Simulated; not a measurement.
**TiSe2 monolayer (2H) under uniaxial strain along a, the zigzag direction, with the width clamped**

Aim: how do the optical modes of TiSe2 monolayer (2H) shift and split under this strain?

Program: an electronic-structure code. Level of theory: DFT PBE, scalar-relativistic, plane waves, PAW; PAW set soft_1. Results are calculated unless marked as measured.

**1. The structure**

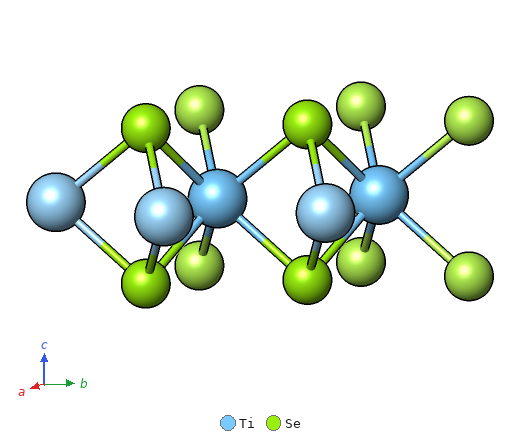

Start, viewed slightly off an axis; titanium blue, selenium green. 1×2×1 cells are drawn. Some periodic images of atoms are drawn too.

The cell holds 3 atoms: 1 Ti and 2 Se. Its edges and angles: a = 3.500 Å, b = 3.500 Å, c = 30.460 Å, α = 90.0°, β = 90.0°, γ = 120.0°. Vacuum lies along c. The height across the vacuum is the one that the program set for its solve, not the one typed.

Coordinates:

```cif
data_structure
_symmetry_space_group_name_H-M 'P 1'
_symmetry_Int_Tables_number 1
_cell_length_a 3.5000
_cell_length_b 3.5000
_cell_length_c 30.4600
_cell_angle_alpha 90.000
_cell_angle_beta 90.000
_cell_angle_gamma 120.000
_cell_volume 323.14
loop_
_atom_site_label
_atom_site_type_symbol
_atom_site_fract_x
_atom_site_fract_y
_atom_site_fract_z
_atom_site_occupancy
Ti1 Ti 0.33333 0.66667 0.32830 1
Se2 Se 0.66667 0.33333 0.38296 1
Se3 Se 0.66667 0.33333 0.27364 1
```

**2. A rough relaxation first**

The start is far from rest, so a relaxation with loose tolerances brings it close first. The program lengthens the typed cell of 20.0 Å along the normal to 30.5 Å, as its cut-off of the electrostatics needs, and moves no atom.

input.yaml reads:

```yaml
crystal:
  lattice:
    - [3.5, 0.0, 0.0]
    - [-1.75, 3.03109, 0.0]
    - [0.0, 0.0, 20.0]
  atoms:
    - { symbol: Ti, position: [0.333333, 0.666667, 0.5] }
    - { symbol: Se, position: [0.666667, 0.333333, 0.58325] }
    - { symbol: Se, position: [0.666667, 0.333333, 0.41675] }
  periodic: [true, true, false]
kpoints:
  mp_grid: { grid: [6, 6, 1] }
hamiltonian:
  xc: pbe
  pseudopotentials: { kind: paw, paw: { folder: soft_1 } }
scf:
  occupations: { method: gaussian, width: 0.1 }
output:
  forces: true
  stress: true
  eigenvalues: true
relax:
  adjacent_minimum: "off"
  f_tol: 0.05
  max_steps: 80
  cell: { stress_2d_tol: 0.02 }
```

Launch:

```
dft run input.yaml --threads 4 --pin off --max-ram 16384MiB --backend cpu --events-out ev --progress --plain --runs-dir out
```

Numbers of over 12 decimals in the logs are rounded to 6 here.

Output:

```text
[...]
F+E_penalty+E_count = -13440.84877203 eV   max|allowed force component| = 1.495e-4 eV/Å   (the final SCF, on the basis selected at the relaxed cell)
  cell:  # Å, volume = 322.7750 Å³
    - [3.497999, 0, 0.0]
    - [-1.749000, 3.029356, 0.0]
    - [0.0, 0.0, 30.46]
  atoms:
    - { symbol: Ti, position: [0.333333, 0.666667, 0.328299] }
    - { symbol: Se, position: [0.666667, 0.333333, 0.381362] }
    - { symbol: Se, position: [0.666667, 0.333333, 0.275237] }
[key lines of the parts left out:]
SCF converged after 7 iterations
Free energy (F): -13440.848772 eV
Fermi energy:    -5.871961 eV
P = ½ c Tr σ = -0.0049 N/m
```

It took 13 s on 4 threads of Arm Neoverse V1, shared host; peak memory 0.61 GiB; 48 s of CPU time.

Step by step:

| step | energy less that of the first step (eV) | largest force component (eV/Å) | volume (Å³) |
| --- | --- | --- | --- |
| 1 | 0.0000 | 0.6079 | 323.14 |
| 2 | 0.0898 | 1.2893 | 330.25 |
| 3 | -0.0299 | 0.0703 | 323.99 |
| 4 | -0.0305 | 0.0031 | 323.22 |
| 5 | -0.0305 | 0.0002 | 322.78 |
| 6* | -0.0305 | 0.0001 | 322.78 |

Relaxation steps marked * repeat the geometry before them on a plane-wave basis chosen anew for their cell, so energy and pressure can jump there. Relaxation step 2 was tried and not accepted.

The run keeps the 12 symmetry operations that it works with, so distortions that break them were not tested.

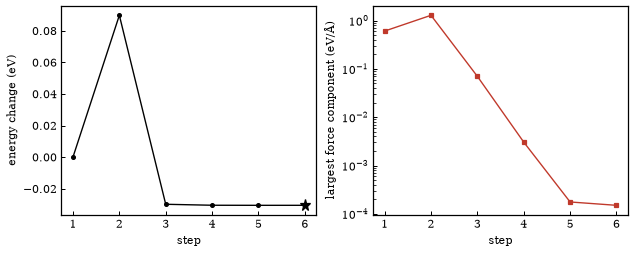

Energy and largest force along the relaxation. Stars mark steps on a basis chosen anew.

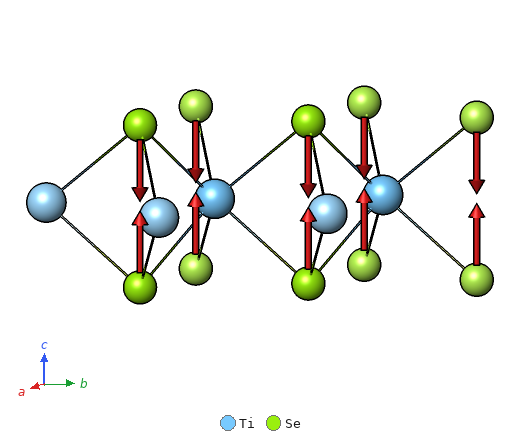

Displacements in the relaxation, exaggerated, measured against the changing cell; the longest in the cell stands for 0.05 Å. 1×2×1 cells are drawn. Some periodic images of atoms are drawn too.

| cell as run | before | after | change |
| --- | --- | --- | --- |
| a (Å) | 3.500 | 3.498 | -0.1 % |
| b (Å) | 3.500 | 3.498 | -0.1 % |

The atoms that moved most (Å, along periodic axes as changes of fractional coordinates times the final cell, across vacuum about the mean position):

| atom | dx | dy | dz | length |
| --- | --- | --- | --- | --- |
| Se3 | 0.000 | 0.000 | 0.049 | 0.049 |
| Se2 | 0.000 | 0.000 | -0.049 | 0.049 |

Final coordinates:

```
Ti Se
1.0
     3.49800    0.00000    0.00000
    -1.74900    3.02936    0.00000
     0.00000    0.00000   30.46000
Ti Se
1 2
Direct
  0.33333 0.66667 0.32830
  0.66667 0.33333 0.38136
  0.66667 0.33333 0.27524
```

A gap read on the k-mesh alone can miss the band edges.

Numbers from this step:

* gap on the k-mesh: 0.6381 eV
* area per atom: 3.532 Å²

The relaxation ends with a largest force component of 1.5e-4 eV/Å.

**3. Relaxation**

Harmonic phonons are second derivatives at a point where the forces vanish, and they are wanted at zero stress, so atoms and cell are relaxed first.

input.yaml reads:

```yaml
crystal:
  lattice:
    - [3.49799905, 0.0, 0.0]
    - [-1.748999525, 3.0293560397, 0.0]
    - [0.0, 0.0, 30.46]
  atoms:
    - { symbol: Ti, position: [0.3333333333, 0.6666666667, 0.3282994091] }
    - { symbol: Se, position: [0.6666666667, 0.3333333333, 0.3813617492] }
    - { symbol: Se, position: [0.6666666667, 0.3333333333, 0.2752370689] }
  periodic: [true, true, false]
kpoints:
  mp_grid: { grid: [9, 9, 1] }
hamiltonian:
  xc: pbe
  pseudopotentials: { kind: paw, paw: { folder: soft_1 } }
scf:
  occupations: { method: gaussian, width: 0.02 }
output:
  forces: true
  stress: true
  eigenvalues: true
  write_density: true
  write_potential: true
  elf: true
  volumetric_format: npy
relax:
  adjacent_minimum: "off"
  f_tol: 0.005
  max_steps: 80
  cell: { stress_2d_tol: 0.02 }
```

Output:

```text
[...]
Crystal: 3 atoms, lattice volume = 322.775 Å³
Basis set: ecut = 420 eV, 6251 PW (Γ), exchange–correlation on 48×48×432 points (8 copies of the dense FFT grid, shifted against one another)
Bands: 27, of which v1, the nominal top of the filled ones, is band 22 counted from 1 (21 counted from 0)
Symmetry: 12 space group operations
[...]
k-points: 12 of 81 (time reversal used)
[...]
SCF iter   1: F=—  HF=-13441.308929 eV  |F-HF|=—  |Δ(HF+E_count)|=         —  Δρ=2.28e-2  dr2=2.02e0  ethr=3.10e-3  ⟨swp⟩=13.1  Hψ=1952  notcnv=0
[...]
SCF iter  10: F=-13440.854094 eV  HF=-13440.854094 eV  |F-HF|=5.55e-10  |Δ(HF+E_count)|=   3.19e-8  Δρ=1.96e-7  dr2=1.29e-10  ethr=1.21e-11  ⟨swp⟩=8.1  Hψ=1982  notcnv=0
SCF 1 converged in 10 iterations: F = -13440.854094 eV  dr2 = 1.29e-10
[...]
relax step   1: F+E_penalty+E_count = -13440.85409435 eV  Δ(F+E_penalty+E_count) = +0.000e0 eV  max|allowed force component| = 1.633e-2 eV/Å  Δτ_max = 0.0000 Å  P = -0.107 N/m  Ω = 322.775 Å³  fix = [c, alpha, beta]  reactions: c +0.000 N/m  (10 SCF iters, dr2 threshold 1.00e-7 eV, accepted)
Crystal: 3 atoms, lattice volume = 321.653 Å³
[...]
SCF iter   6: F=-13440.854078 eV  HF=-13440.854078 eV  |F-HF|=3.49e-8  |Δ(HF+E_count)|=   1.25e-7  Δρ=1.23e-6  dr2=8.25e-9  ethr=3.79e-11  ⟨swp⟩=12.4  Hψ=3020  notcnv=0
SCF 2 converged in 6 iterations: F = -13440.854078 eV  dr2 = 8.25e-9
[...]
relax step   2: F+E_penalty+E_count = -13440.85407793 eV  Δ(F+E_penalty+E_count) = +1.642e-5 eV  max|allowed force component| = 4.569e-2 eV/Å  Δτ_max = 0.0063 Å  P = -0.013 N/m  Ω = 321.653 Å³  energy of the carried Pulay correction = +2.976e-5 eV  fix = [c, alpha, beta]  (6 SCF iters, dr2 threshold 1.67e-8 eV, rejected (line search))
Crystal: 3 atoms, lattice volume = 322.228 Å³
[...]
SCF iter  10: F=-13440.854224 eV  HF=-13440.854224 eV  |F-HF|=2.91e-11  |Δ(HF+E_count)|=  1.82e-12  Δρ=6.90e-9  dr2=1.58e-13  ethr=1.00e-12  ⟨swp⟩=9.7  Hψ=1731  notcnv=0
SCF 3 converged in 10 iterations: F = -13440.854224 eV  dr2 = 1.58e-13
relax step   3: F+E_penalty+E_count = -13440.85422383 eV  Δ(F+E_penalty+E_count) = -1.295e-4 eV  max|allowed force component| = 4.302e-3 eV/Å  Δτ_max = 0.0023 Å  P = -0.049 N/m  Ω = 322.228 Å³  energy of the carried Pulay correction = +1.451e-5 eV  fix = [c, alpha, beta]  reactions: c +0.000 N/m  (10 SCF iters, accepted)
[...]
relax step   4: F+E_penalty+E_count = -13440.85424344 eV  Δ(F+E_penalty+E_count) = -1.961e-5 eV  max|allowed force component| = 5.085e-4 eV/Å  Δτ_max = 0.0001 Å  P = -0.006 N/m  Ω = 321.994 Å³  energy of the carried Pulay correction = +2.070e-5 eV  fix = [c, alpha, beta]  reactions: c +0.000 N/m  (6 SCF iters, dr2 threshold 3.40e-9 eV, accepted)
[...]
SCF iter   9: F=-13440.854216 eV  HF=-13440.854216 eV  |F-HF|=1.82e-11  |Δ(HF+E_count)|=  2.18e-11  Δρ=8.50e-9  dr2=5.95e-13  ethr=1.00e-12  ⟨swp⟩=6.0  Hψ=1277  notcnv=0
SCF 5 converged in 9 iterations: F = -13440.854216 eV  dr2 = 5.95e-13
relax step   5: F+E_penalty+E_count = -13440.85421609 eV  Δ(F+E_penalty+E_count) = +2.735e-5 eV  max|allowed force component| = 5.243e-4 eV/Å  Δτ_max = 0.0000 Å  P = -0.006 N/m  Ω = 321.994 Å³  fix = [c, alpha, beta]  reactions: c +0.000 N/m  stress off target by 6.09e-3 N/m on what of the cell is left free  SCF on the basis re-selected at this cell (its energy is not comparable with the rows above)  (9 SCF iters)
[...]
SCF converged after 9 iterations
Free energy (F): -13440.854216 eV
[...]
Internal energy: -13440.854216 eV  (E = F + TS)
E sigma→0 (E₀):  -13440.854216 eV
Fermi energy:    -5.867377 eV
[...]
--- Forces (eV/Å), atoms counted from 1 ---
  atom   1  Ti     0.00000000    -0.00000000    -0.00000000
  atom   2  Se     0.00000000     0.00000000     0.00052428
  atom   3  Se     0.00000000    -0.00000000    -0.00052428
  max |Σ_I F_I| component: 1.33e-16 eV/Å
--- 2D stress c σ (N/m, compression-positive) ---
       -0.006092       0.000000       0.000000
       -0.000000      -0.006092      -0.000000
        0.000000       0.000000       0.000000
  P = ½ c Tr σ = -0.0061 N/m
--- Band table (eV; the first three rows and the last of 12) ---
  k-point 0: bands = [... 18 lower, -7.0352, -6.7379, -6.1730, -6.1730, -4.6846, -3.0489, -3.0489, -2.8629, ... 1 higher]
  k-point 1: bands = [... 18 lower, -6.9971, -6.9656, -6.3841, -6.2254, -4.7950, -3.3306, -3.2214, -3.0465, ... 1 higher]
  k-point 2: bands = [... 18 lower, -7.7525, -6.8259, -6.7922, -6.4356, -5.1665, -3.4983, -3.4229, -3.3424, ... 1 higher]
  k-point 11: bands = [... 18 lower, -9.1618, -8.5519, -8.1665, -6.7011, -4.9464, -4.0732, -3.1102, -2.9152, ... 1 higher]
--- Relaxed structure (4 steps of the walk, 3 accepted, 1 SCFs on fresh bases) ---
[...]
cell:  # Å, volume = 321.9942 Å³
    - [3.493765, 0.0, 0.0]
    - [-1.746883, 3.025689, 0.0]
    - [0.0, 0.0, 30.46]
  atoms:
    - { symbol: Ti, position: [0.333333, 0.666667, 0.328299] }
    - { symbol: Se, position: [0.666667, 0.333333, 0.381435] }
    - { symbol: Se, position: [0.666667, 0.333333, 0.275163] }
```

The job ended after 20 s (4 threads; peak memory 0.63 GiB).

The steps of the relaxation:

| step | energy less that of the first step (eV) | largest force component (eV/Å) | volume (Å³) |
| --- | --- | --- | --- |
| 1 | 0.0000 | 0.0163 | 322.78 |
| 2 | 0.0000 | 0.0457 | 321.65 |
| 3 | -0.0001 | 0.0043 | 322.23 |
| 4 | -0.0001 | 0.0005 | 321.99 |
| 5* | -0.0001 | 0.0005 | 321.99 |

Relaxation steps marked * repeat the geometry before them on a plane-wave basis chosen anew for their cell, so energy and pressure can jump there. Relaxation step 2 was tried and not accepted.

Forces are held to the 12 operations that the run works with; a distortion that breaks them can't arise in this run.

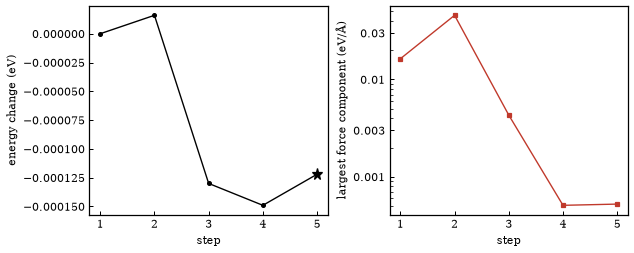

Energy and largest force along the relaxation. Stars mark steps on a basis chosen anew.

| cell as run | before | after | change |
| --- | --- | --- | --- |
| a (Å) | 3.498 | 3.494 | -0.1 % |
| b (Å) | 3.498 | 3.494 | -0.1 % |

The relaxed structure:

```
Ti Se
1.0
     3.49377    0.00000    0.00000
    -1.74688    3.02569    0.00000
     0.00000    0.00000   30.46000
Ti Se
1 2
Direct
  0.33333 0.66667 0.32830
  0.66667 0.33333 0.38144
  0.66667 0.33333 0.27516
```

This step gave:

| Property | Result |
| --- | --- |
| gap on the k-mesh | 0.6119 eV |
| area per atom | 3.524 Å² |

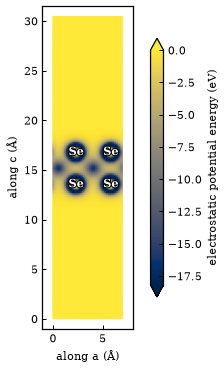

Electrostatic potential energy in the ac plane at fractional y = 0.333, with atoms of Se within 0.2 Å of it. With pseudopotentials it is smooth inside the atoms' cores, unlike the true potential.

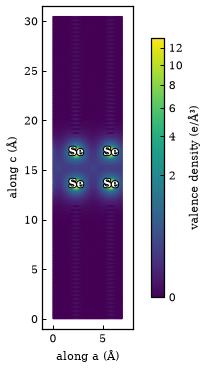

Valence density in the ac plane at fractional y = 0.333, with atoms of Se within 0.2 Å of it. It is the smooth field of the valence electrons, not physical close to the nuclei. The colour scale is stretched toward low values.

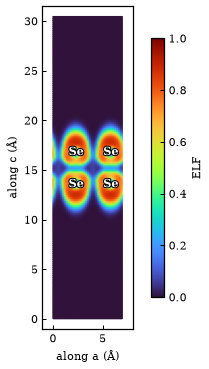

ELF in the ac plane at fractional y = 0.333, with atoms of Se within 0.2 Å of it. It is the smooth field of the valence electrons, not physical close to the nuclei.

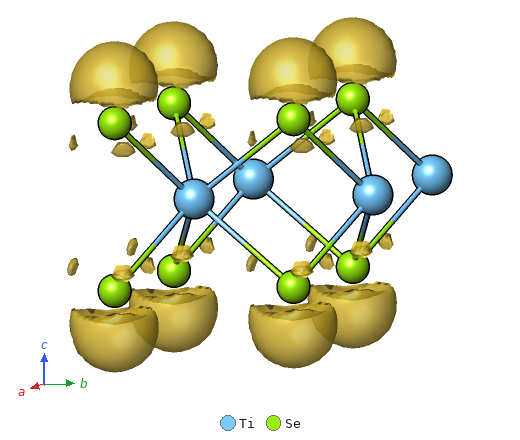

Surface of ELF = 0.8. 2×2×1 cells are drawn.

**4. Tight relaxation**

Phonons need small forces and stress, so the relaxation is finished with tight tolerances on 9×9×1 k points.

input.yaml, the sections that differ from step 3:

```yaml
crystal:
  lattice:
    - [3.4937652913, 0.0, 0.0]
    - [-1.7468826457, 3.0256894971, 0.0]
    - [0.0, 0.0, 30.46]
  atoms:
    - { symbol: Ti, position: [0.3333333333, 0.6666666667, 0.3282994091] }
    - { symbol: Se, position: [0.6666666667, 0.3333333333, 0.381435443] }
    - { symbol: Se, position: [0.6666666667, 0.3333333333, 0.2751633751] }
  periodic: [true, true, false]
scf:
  occupations: { method: fixed }
relax:
  adjacent_minimum: "off"
  f_tol: 0.001
  max_steps: 60
  cell: { stress_2d_tol: 0.002 }
# kpoints, hamiltonian, output: as in step 3
```

Output:

```text
[...]
Crystal: 3 atoms, lattice volume = 321.994 Å³
Basis set: ecut = 420 eV, 6251 PW (Γ), exchange–correlation on 48×48×432 points (8 copies of the dense FFT grid, shifted against one another)
Bands: 27, of which v1, the nominal top of the filled ones, is band 22 counted from 1 (21 counted from 0)
Symmetry: 12 space group operations
[...]
k-points: 12 of 81 (time reversal used)
[...]
--- Relaxed structure (3 steps of the walk, 3 accepted, 1 SCFs on fresh bases) ---
[...]
cell:  # Å, volume = 321.9577 Å³
    - [3.493568, 2.886595349564893e-11, 0.0]
    - [-1.746784, 3.025518, 0.0]
    - [0.0, 0.0, 30.46]
  atoms:
    - { symbol: Ti, position: [0.333333, 0.666667, 0.328299] }
    - { symbol: Se, position: [0.666667, 0.333333, 0.381439] }
    - { symbol: Se, position: [0.666667, 0.333333, 0.275160] }
[key lines of the parts left out:]
SCF converged after 10 iterations
Free energy (F): -13440.854217 eV
Fermi energy:    -6.172231 eV
P = ½ c Tr σ = -0.0015 N/m
```

Elapsed: 16 s, on 4 threads; peak memory 0.63 GiB; 60 s of CPU time.

Little changed from the start: no atom moved by 0.005 Å and no cell edge by 0.1 %.

This step gave:

* gap on the k-mesh: 0.6113 eV
* area per atom: 3.523 Å²

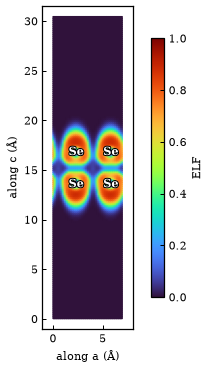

ELF in the ac plane at fractional y = 0.333, with atoms of Se within 0.2 Å of it. It is the smooth field of the valence electrons, not physical close to the nuclei.

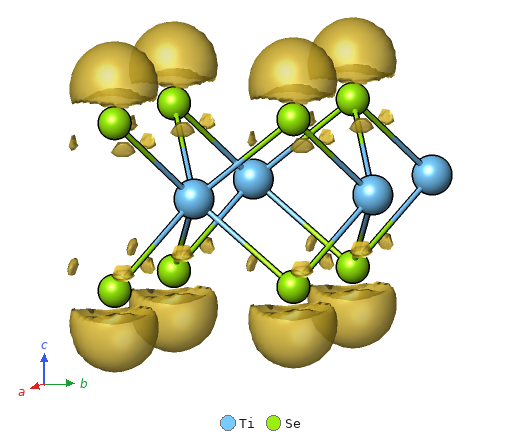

Surface of ELF = 0.8. 2×2×1 cells are drawn.

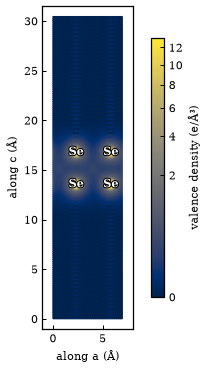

Valence density in the ac plane at fractional y = 0.333, with atoms of Se within 0.2 Å of it. It is the smooth field of the valence electrons, not physical close to the nuclei. The colour scale is stretched toward low values.

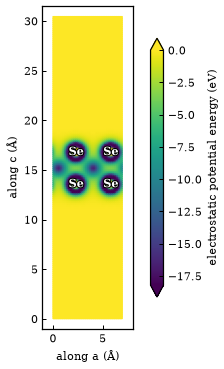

Electrostatic potential energy in the ac plane at fractional y = 0.333, with atoms of Se within 0.2 Å of it. With pseudopotentials it is smooth inside the atoms' cores, unlike the true potential.

The largest force component left is 0.34 meV/Å, within the tolerances set.

[end of part 1 of 2]

[Logs are printed without paths, hosts, clocks, repeated set-up lines and the standing remarks that a program may print on its own settings, such as how far it seeks lower states.]

[Hosts, paths, dates, database ids (printed as entryN), source tags and the programs' standing remarks are cut or masked in the printed files.]
